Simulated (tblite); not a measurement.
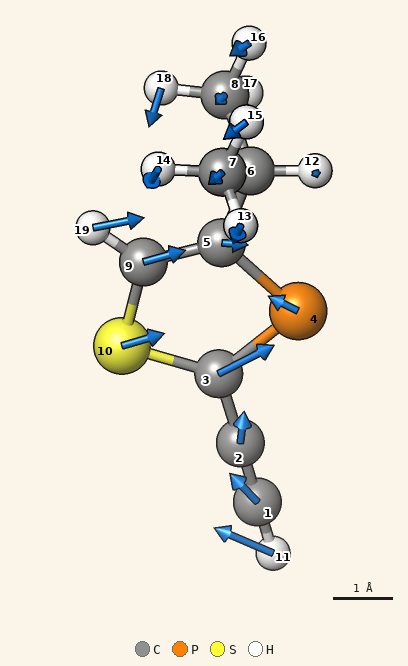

This is a relaxation of C₈H₉PS. The starting structure is drawn; blue arrows show the displacements, 10 times their true length. The two geometries are superimposed by the best rigid fit.

The picture is a ball-and-stick view, seen from a free direction.

These are results of GFN2-xTB geometry optimisation, gas phase in tblite, not measurements. 

### What did the optimiser do to the structure, and how much energy did it gain?

After 45 geometry steps the energy has fallen by 40.3 kJ/mol. The largest moves after the best rigid fit, 0.11 Å, are those of C3 and H11. Largest moves by element: H 0.11 Å, C 0.11 Å, S 0.08 Å, P 0.06 Å. Some distances before and after: C3–P4 1.856 → 1.725 Å, P4–C5 1.865 → 1.777 Å, C5–C9 1.389 → 1.356 Å, C2–C3 1.417 → 1.396 Å. Among the angles between lasting bonds that change: C2–C3–P4 118.3° → 124.3°, C2–C3–S10 123.1° → 118.3°, C3–P4–C5 89.1° → 93.3°.

The GFN2-xTB geometry optimisation behind this (19 atoms in its input) took 0.45 s of wall time on one thread of Arm Neoverse V1, with a peak memory of 0.18 GiB. The host was shared, so the time is rough.
